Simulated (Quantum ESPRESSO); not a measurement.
# MgI2 (invented, fluorite type): band edges, effective masses and transport, part 4 of 6

How do electrons and holes move in MgI2 (invented, fluorite type)? Find the band edges, their curvature and the transport coefficients against doping.

Quantum ESPRESSO 7.5; DFT PBE, scalar-relativistic, plane waves, GBRV ultrasoft pseudopotentials.

So far, gap on the ground-state mesh (eV): step 2 (a first look on a coarse mesh) 0.349; step 3 (relaxation) 0.588. The relaxed cell has a = 7.528 Å (conventional setting).

## Step 5: Band mesh and path

Transport needs the bands over the whole zone. They are solved at fixed density on 14×14×14 points, with empty bands.

Input file nscf.in:

```
&control
  verbosity = 'high'
   calculation = 'nscf'
   prefix = 'x'
   outdir = './tmp'
   pseudo_dir = './pseudo'
/
&system
  nbnd = 21
   ibrav = 0
   nat = 3
   ntyp = 2
   ecutwfc = 45.0
   ecutrho = 270.0
   occupations = 'fixed'
/
&electrons
  diago_full_acc = .true.
  diago_thr_init = 1.0d-9
   conv_thr = 1.0d-12
   mixing_beta = 0.7
   electron_maxstep = 100
/
ATOMIC_SPECIES
 Mg     24.3050  Mg.upf
 I     126.9045  I.upf
CELL_PARAMETERS angstrom
     0.000000000    3.763821649    3.763821649
     3.763821649    0.000000000    3.763821649
     3.763821649    3.763821649    0.000000000
ATOMIC_POSITIONS crystal
 Mg     0.000000000   0.000000000   0.000000000
 I      0.250000000   0.250000000   0.250000000
 I      0.750000000   0.750000000   0.750000000
K_POINTS automatic
 14 14 14 0 0 0
```

Started as:

```bash
$ OMP_NUM_THREADS=1 mpirun -n 4 pw.x -nk 4 -in nscf.in > nscf.out
```

Output:

```text
[banner, memory and clock lines left out]
Program PWSCF v.7.5

     Atomic positions and unit cell read from directory:
     ./tmp/x.save/

     Message from routine setup:
     using ibrav=0 with symmetry is DISCOURAGED, use correct ibrav instead

     G-vector sticks info

     bravais-lattice index     =            0
     lattice parameter (alat)  =      10.0587  a.u.
     unit-cell volume          =     719.6374 (a.u.)^3
     number of atoms/cell      =            3
     number of atomic types    =            2
     number of electrons       =        24.00
     number of Kohn-Sham states=           21
     kinetic-energy cutoff     =      45.0000  Ry
     charge density cutoff     =     270.0000  Ry
     Exchange-correlation= SLA  PW   PBE  PBE
                           (   1   4   3   4   0   0   0)

     celldm(1)=  10.058724  celldm(2)=   0.000000  celldm(3)=   0.000000
     celldm(4)=   0.000000  celldm(5)=   0.000000  celldm(6)=   0.000000

     crystal axes: (cart. coord. in units of alat)
               a(1) = (   0.000000   0.707107   0.707107 )
               a(2) = (   0.707107   0.000000   0.707107 )
               a(3) = (   0.707107   0.707107   0.000000 )

     reciprocal axes: (cart. coord. in units 2 pi/alat)
               b(1) = ( -0.707107  0.707107  0.707107 )
               b(2) = (  0.707107 -0.707107  0.707107 )
               b(3) = (  0.707107  0.707107 -0.707107 )

     PseudoPot. # 1 for Mg read from file:
     ./pseudo/Mg.upf
     Pseudo is Ultrasoft, Zval = 10.0
     Using radial grid of  821 points,  7 beta functions with:
                l(1) =   0
                l(2) =   0
                l(3) =   0
                l(4) =   1
                l(5) =   1
                l(6) =   2
                l(7) =   2
     Q(r) pseudized with  8 coefficients,  rinner =    1.200   1.200   1.200
                                                       1.200   1.200

     PseudoPot. # 2 for I  read from file:
     ./pseudo/I.upf
     Pseudo is Ultrasoft + core correction, Zval =  7.0
     Using radial grid of  893 points,  6 beta functions with:
                l(1) =   0
                l(2) =   0
                l(3) =   1
                l(4) =   1
                l(5) =   2
                l(6) =   2
     Q(r) pseudized with  8 coefficients,  rinner =    1.500   1.500   1.500
                                                       1.500   1.500

     atomic species   valence    mass     pseudopotential
     Mg               10.00    24.30500     Mg( 1.00)
     I                 7.00   126.90450     I ( 1.00)

     48 Sym. Ops., with inversion, found

   Cartesian axes

     site n.     atom                  positions (alat units)
         1        Mg     tau(   1) = (   0.0000000   0.0000000   0.0000000  )
         2        I      tau(   2) = (   0.3535534   0.3535534   0.3535534  )
         3        I      tau(   3) = (   1.0606602   1.0606602   1.0606602  )

   Crystallographic axes

     site n.     atom                  positions (cryst. coord.)
         1        Mg     tau(   1) = (  0.0000000  0.0000000  0.0000000  )
         2        I      tau(   2) = (  0.2500000  0.2500000  0.2500000  )
         3        I      tau(   3) = (  0.7500000  0.7500000  0.7500000  )

     number of k points=   104
                       cart. coord. in units 2pi/alat
        k(    1) = (   0.0000000   0.0000000   0.0000000), wk =   0.0007289
        k(    2) = (   0.0505076   0.0505076  -0.0505076), wk =   0.0058309
        k(    3) = (   0.1010153   0.1010153  -0.1010153), wk =   0.0058309
        k(    4) = (   0.1515229   0.1515229  -0.1515229), wk =   0.0058309
        k(    5) = (   0.2020305   0.2020305  -0.2020305), wk =   0.0058309
        k(    6) = (   0.2525381   0.2525381  -0.2525381), wk =   0.0058309
        [...]

                       cryst. coord.
        k(    1) = (   0.0000000   0.0000000   0.0000000), wk =   0.0007289
        k(    2) = (  -0.0000000  -0.0000000   0.0714286), wk =   0.0058309
        k(    3) = (  -0.0000000  -0.0000000   0.1428571), wk =   0.0058309
        k(    4) = (  -0.0000000  -0.0000000   0.2142857), wk =   0.0058309
        k(    5) = (  -0.0000000  -0.0000000   0.2857143), wk =   0.0058309
        k(    6) = (   0.0000000   0.0000000   0.3571429), wk =   0.0058309
        [...]

     Dense  grid:    53977 G-vectors     FFT dimensions: (  54,  54,  54)

     Smooth grid:    29363 G-vectors     FFT dimensions: (  45,  45,  45)

     Dynamical RAM for                 wfc:       1.18 MB

     Dynamical RAM for     wfc (w. buffer):       1.18 MB

     Dynamical RAM for           str. fact:       1.65 MB

     Dynamical RAM for           local pot:       0.00 MB

     Dynamical RAM for          nlocal pot:       3.08 MB

     Dynamical RAM for                qrad:       3.52 MB

     Dynamical RAM for          rho,v,vnew:       6.07 MB

     Dynamical RAM for           G-vectors:       3.31 MB

     Dynamical RAM for          h,s,v(r/c):       0.08 MB

     Dynamical RAM for          <psi|beta>:       0.02 MB

     Dynamical RAM for                 psi:       2.35 MB

     Dynamical RAM for                hpsi:       2.35 MB

     Dynamical RAM for                spsi:       2.35 MB

     Dynamical RAM for      wfcinit/wfcrot:       2.36 MB

     Dynamical RAM for           addusdens:      43.24 MB

     Check: negative core charge=   -0.000002

     The potential is recalculated from file :
     ./tmp/x.save/charge-density

     Starting wfcs are   13 randomized atomic wfcs +    8 random wfcs

     Band Structure Calculation
     Davidson diagonalization with overlap

     Computing kpt #:     1  of    26 on this pool

     Computing kpt #:     2  of    26 on this pool

     Computing kpt #:     3  of    26 on this pool

     Computing kpt #:     4  of    26 on this pool

     Computing kpt #:     5  of    26 on this pool

     Computing kpt #:     6  of    26 on this pool

     Computing kpt #:     7  of    26 on this pool

     Computing kpt #:     8  of    26 on this pool

     Computing kpt #:     9  of    26 on this pool

     Computing kpt #:    10  of    26 on this pool

     Computing kpt #:    11  of    26 on this pool

     Computing kpt #:    12  of    26 on this pool

     Computing kpt #:    13  of    26 on this pool

     Computing kpt #:    14  of    26 on this pool

     Computing kpt #:    15  of    26 on this pool

     Computing kpt #:    16  of    26 on this pool

     Computing kpt #:    17  of    26 on this pool

     Computing kpt #:    18  of    26 on this pool

     Computing kpt #:    19  of    26 on this pool

     Computing kpt #:    20  of    26 on this pool

     Computing kpt #:    21  of    26 on this pool

     Computing kpt #:    22  of    26 on this pool

     Computing kpt #:    23  of    26 on this pool

     Computing kpt #:    24  of    26 on this pool

     Computing kpt #:    25  of    26 on this pool

     Computing kpt #:    26  of    26 on this pool

     ethr =  1.00E-09,  avg # of iterations = 41.3

     End of band structure calculation

          k = 0.0000 0.0000 0.0000 (  3695 PWs)   bands (ev):

   -73.1980 -39.9506 -39.9506 -39.9506  -8.8039  -7.2694   1.1712   1.1712
     1.1712   3.0020   3.0020   3.0020   4.6833   7.2338   7.2338   7.2338
     9.3113   9.3113  10.6842  15.9848  15.9848

          k = 0.0505 0.0505-0.0505 (  3695 PWs)   bands (ev):

   -73.1980 -39.9506 -39.9506 -39.9506  -8.7857  -7.2896   1.1609   1.1797
     1.1797   2.8197   2.9540   2.9540   4.9099   7.2670   7.2888   7.2888
     9.4181   9.4181  10.8332  15.3019  15.6848

          k = 0.1010 0.1010-0.1010 (  3668 PWs)   bands (ev):

   -73.1980 -39.9506 -39.9506 -39.9506  -8.7317  -7.3489   1.1267   1.2064
     1.2064   2.4602   2.8206   2.8206   5.3804   7.4108   7.4536   7.4536
     9.7214   9.7214  11.2395  14.4071  14.9958

          k = 0.1515 0.1515-0.1515 (  3671 PWs)   bands (ev):

   -73.1980 -39.9506 -39.9506 -39.9506  -8.6443  -7.4442   1.0613   1.2540
     1.2540   2.1166   2.6278   2.6278   5.8466   7.7247   7.7247   7.7608
    10.1742  10.1742  11.7530  13.6769  14.1679

     [... levels at further points cut ...]
          k =-0.7071 0.3030-0.0000 (  3672 PWs)   bands (ev):

   -73.1980 -39.9506 -39.9506 -39.9506  -8.0631  -7.9523  -0.5207   0.0943
     1.3727   2.0336   3.7522   3.9222   5.9474   8.3730   9.3012   9.7100
    11.6593  11.8689  12.0602  12.3339  12.9711

     highest occupied, lowest unoccupied level (ev):     4.0955    4.6833

     XML data file, pseudopotentials, collected wavefunctions
```

It took 35 s on 4 MPI ranks of Arm Neoverse V1, shared host; peak memory 0.1 GiB.

This step gave:

* gap on the band mesh: 0.5878 eV

## Step 6: Bands along a path

The levels are followed along a path through the zone.

A path through the symmetry points, for the eye.

bands.in, as its differences from nscf.in of step 5:

```diff
@@ -2,3 +2,3 @@
   verbosity = 'high'
-   calculation = 'nscf'
+   calculation = 'bands'
    prefix = 'x'
@@ -34,3 +34,12 @@
  I      0.750000000   0.750000000   0.750000000
-K_POINTS automatic
- 14 14 14 0 0 0
+K_POINTS crystal
+ 50
+   0.000000000  0.000000000  0.000000000 1
+   0.062500000  0.000000000  0.062500000 1
+   0.125000000  0.000000000  0.125000000 1
+   0.187500000  0.000000000  0.187500000 1
+   0.250000000  0.000000000  0.250000000 1
+   0.312500000  0.000000000  0.312500000 1
+   0.375000000  0.000000000  0.375000000 1
+   0.437500000  0.000000000  0.437500000 1
+      [... 42 more points cut here ...]
```

Started as:

```bash
$ OMP_NUM_THREADS=1 mpirun -n 4 pw.x -nk 4 -in bands.in > bands.out
```

Output:

```text
[banner, memory and clock lines left out]
Program PWSCF v.7.5

     Atomic positions and unit cell read from directory:
     ./tmp/x.save/

     Message from routine setup:
     using ibrav=0 with symmetry is DISCOURAGED, use correct ibrav instead

     G-vector sticks info

     bravais-lattice index     =            0
     lattice parameter (alat)  =      10.0587  a.u.
     unit-cell volume          =     719.6374 (a.u.)^3
     number of atoms/cell      =            3
     number of atomic types    =            2
     number of electrons       =        24.00
     number of Kohn-Sham states=           21
     kinetic-energy cutoff     =      45.0000  Ry
     charge density cutoff     =     270.0000  Ry
     Exchange-correlation= SLA  PW   PBE  PBE
                           (   1   4   3   4   0   0   0)

     celldm(1)=  10.058724  celldm(2)=   0.000000  celldm(3)=   0.000000
     celldm(4)=   0.000000  celldm(5)=   0.000000  celldm(6)=   0.000000

     crystal axes: (cart. coord. in units of alat)
               a(1) = (   0.000000   0.707107   0.707107 )
               a(2) = (   0.707107   0.000000   0.707107 )
               a(3) = (   0.707107   0.707107   0.000000 )

     reciprocal axes: (cart. coord. in units 2 pi/alat)
               b(1) = ( -0.707107  0.707107  0.707107 )
               b(2) = (  0.707107 -0.707107  0.707107 )
               b(3) = (  0.707107  0.707107 -0.707107 )

     PseudoPot. # 1 for Mg read from file:
     ./pseudo/Mg.upf
     Pseudo is Ultrasoft, Zval = 10.0
     Using radial grid of  821 points,  7 beta functions with:
                l(1) =   0
                l(2) =   0
                l(3) =   0
                l(4) =   1
                l(5) =   1
                l(6) =   2
                l(7) =   2
     Q(r) pseudized with  8 coefficients,  rinner =    1.200   1.200   1.200
                                                       1.200   1.200

     PseudoPot. # 2 for I  read from file:
     ./pseudo/I.upf
     Pseudo is Ultrasoft + core correction, Zval =  7.0
     Using radial grid of  893 points,  6 beta functions with:
                l(1) =   0
                l(2) =   0
                l(3) =   1
                l(4) =   1
                l(5) =   2
                l(6) =   2
     Q(r) pseudized with  8 coefficients,  rinner =    1.500   1.500   1.500
                                                       1.500   1.500

     atomic species   valence    mass     pseudopotential
     Mg               10.00    24.30500     Mg( 1.00)
     I                 7.00   126.90450     I ( 1.00)

     48 Sym. Ops., with inversion, found

   Cartesian axes

     site n.     atom                  positions (alat units)
         1        Mg     tau(   1) = (   0.0000000   0.0000000   0.0000000  )
         2        I      tau(   2) = (   0.3535534   0.3535534   0.3535534  )
         3        I      tau(   3) = (   1.0606602   1.0606602   1.0606602  )

   Crystallographic axes

     site n.     atom                  positions (cryst. coord.)
         1        Mg     tau(   1) = (  0.0000000  0.0000000  0.0000000  )
         2        I      tau(   2) = (  0.2500000  0.2500000  0.2500000  )
         3        I      tau(   3) = (  0.7500000  0.7500000  0.7500000  )

     number of k points=    50
                       cart. coord. in units 2pi/alat
        k(    1) = (   0.0000000   0.0000000   0.0000000), wk =   0.0400000
        k(    2) = (   0.0000000   0.0883883   0.0000000), wk =   0.0400000
        k(    3) = (   0.0000000   0.1767767   0.0000000), wk =   0.0400000
        k(    4) = (  -0.0000000   0.2651650   0.0000000), wk =   0.0400000
        k(    5) = (   0.0000000   0.3535534   0.0000000), wk =   0.0400000
        k(    6) = (   0.0000000   0.4419417  -0.0000000), wk =   0.0400000
        [...]

                       cryst. coord.
        k(    1) = (   0.0000000   0.0000000   0.0000000), wk =   0.0400000
        k(    2) = (   0.0625000   0.0000000   0.0625000), wk =   0.0400000
        k(    3) = (   0.1250000   0.0000000   0.1250000), wk =   0.0400000
        k(    4) = (   0.1875000   0.0000000   0.1875000), wk =   0.0400000
        k(    5) = (   0.2500000   0.0000000   0.2500000), wk =   0.0400000
        k(    6) = (   0.3125000   0.0000000   0.3125000), wk =   0.0400000
        [...]

     Dense  grid:    53977 G-vectors     FFT dimensions: (  54,  54,  54)

     Smooth grid:    29363 G-vectors     FFT dimensions: (  45,  45,  45)

     Dynamical RAM for                 wfc:       1.18 MB

     Dynamical RAM for     wfc (w. buffer):       1.18 MB

     Dynamical RAM for           str. fact:       1.65 MB

     Dynamical RAM for           local pot:       0.00 MB

     Dynamical RAM for          nlocal pot:       3.08 MB

     Dynamical RAM for                qrad:       3.52 MB

     Dynamical RAM for          rho,v,vnew:       6.07 MB

     Dynamical RAM for           G-vectors:       3.31 MB

     Dynamical RAM for          h,s,v(r/c):       0.08 MB

     Dynamical RAM for          <psi|beta>:       0.02 MB

     Dynamical RAM for                 psi:       2.35 MB

     Dynamical RAM for                hpsi:       2.35 MB

     Dynamical RAM for                spsi:       2.35 MB

     Dynamical RAM for      wfcinit/wfcrot:       2.36 MB

     Dynamical RAM for           addusdens:      43.24 MB

     Check: negative core charge=   -0.000002

     The potential is recalculated from file :
     ./tmp/x.save/charge-density

     Starting wfcs are   13 randomized atomic wfcs +    8 random wfcs

     Band Structure Calculation
     Davidson diagonalization with overlap

     Computing kpt #:     1  of    13 on this pool

     Computing kpt #:     2  of    13 on this pool

     Computing kpt #:     3  of    13 on this pool

     Computing kpt #:     4  of    13 on this pool

     Computing kpt #:     5  of    13 on this pool

     Computing kpt #:     6  of    13 on this pool

     Computing kpt #:     7  of    13 on this pool

     Computing kpt #:     8  of    13 on this pool

     Computing kpt #:     9  of    13 on this pool

     Computing kpt #:    10  of    13 on this pool

     Computing kpt #:    11  of    13 on this pool

     Computing kpt #:    12  of    13 on this pool

     Computing kpt #:    13  of    13 on this pool

     ethr =  1.00E-09,  avg # of iterations = 43.3

     End of band structure calculation

          k = 0.0000 0.0000 0.0000 (  3695 PWs)   bands (ev):

   -73.1980 -39.9506 -39.9506 -39.9506  -8.8039  -7.2694   1.1712   1.1712
     1.1712   3.0020   3.0020   3.0020   4.6833   7.2338   7.2338   7.2338
     9.3113   9.3113  10.6842  15.9848  15.9848

          k = 0.0000 0.0884 0.0000 (  3695 PWs)   bands (ev):

   -73.1980 -39.9506 -39.9506 -39.9506  -8.7854  -7.2897   1.1326   1.1326
     1.2570   2.6902   3.0251   3.0251   4.8946   7.1777   7.3361   7.3361
     9.3477   9.4894  10.8368  15.4485  15.4485

          k = 0.0000 0.1768 0.0000 (  3675 PWs)   bands (ev):

   -73.1980 -39.9506 -39.9506 -39.9506  -8.7316  -7.3464   1.0284   1.0284
     1.5072   2.0478   3.0896   3.0896   5.2308   7.0867   7.6328   7.6328
     9.4562   9.9628  11.2589  14.6676  14.6676

          k =-0.0000 0.2652 0.0000 (  3651 PWs)   bands (ev):

   -73.1980 -39.9506 -39.9506 -39.9506  -8.6482  -7.4280   0.8853   0.8853
     1.3440   1.9008   3.1845   3.1845   5.4251   7.0947   8.0958   8.0958
     9.6353  10.6024  11.8371  13.9156  13.9156

     [... levels at further points cut ...]
          k = 0.0000 0.7071 0.0000 (  3692 PWs)   bands (ev):

   -73.1980 -39.9507 -39.9506 -39.9506  -8.2422  -7.7412  -0.6952   0.3891
     0.3891   3.6041   3.6041   4.0955   5.1797   8.1876  10.5341  10.5341
    10.5800  10.9990  11.3484  12.8675  13.0723

     XML data file, pseudopotentials, collected wavefunctions
```

The job ended after 19 s (4 MPI ranks; peak memory 0.1 GiB; 74 s of CPU time).

Electronic bands along the path, in eV, zero at the Fermi or highest occupied level of the dense run; v1 is the highest filled band, c1 the lowest empty one:

| point | v4 | v3 | v2 | v1 | c1 | c2 | c3 | c4 |
| --- | --- | --- | --- | --- | --- | --- | --- | --- |
| Γ | -2.92 | -1.09 | -1.09 | -1.09 | 0.59 | 3.14 | 3.14 | 3.14 |
| X | -3.71 | -0.49 | -0.49 | 0.00 | 1.08 | 4.09 | 6.44 | 6.44 |
| U | -3.44 | -1.21 | -1.00 | -0.15 | 1.74 | 4.95 | 5.19 | 5.52 |
| jump to K | -3.44 | -1.21 | -1.00 | -0.15 | 1.74 | 4.95 | 5.19 | 5.52 |
| Γ | -2.92 | -1.09 | -1.09 | -1.09 | 0.59 | 3.14 | 3.14 | 3.14 |
| L | -2.47 | -2.47 | -2.23 | -2.23 | 2.65 | 5.09 | 5.09 | 5.97 |
| W | -2.40 | -2.40 | -0.33 | -0.19 | 1.91 | 4.19 | 5.42 | 5.42 |
| X | -3.71 | -0.49 | -0.49 | 0.00 | 1.08 | 4.09 | 6.44 | 6.44 |

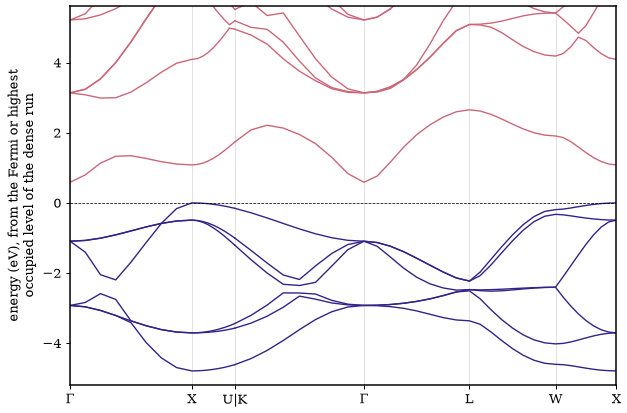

Electronic bands along the path; lines of filled and empty bands in two colours.

The path shows an indirect gap of 0.59 eV (valence top at X, conduction bottom at Γ). The least direct gap is 1.08 eV.

[end of part 4 of 6]

[Launcher and loader lines and one remark on files are left out of these logs.]

[Logs are printed without paths, hosts, clocks, repeated set-up lines and the standing remarks that a program may print on its own settings, such as how far it seeks lower states.]

[Hosts, paths, dates, database ids (printed as entryN), source tags and the programs' standing remarks are cut or masked in the printed files.]
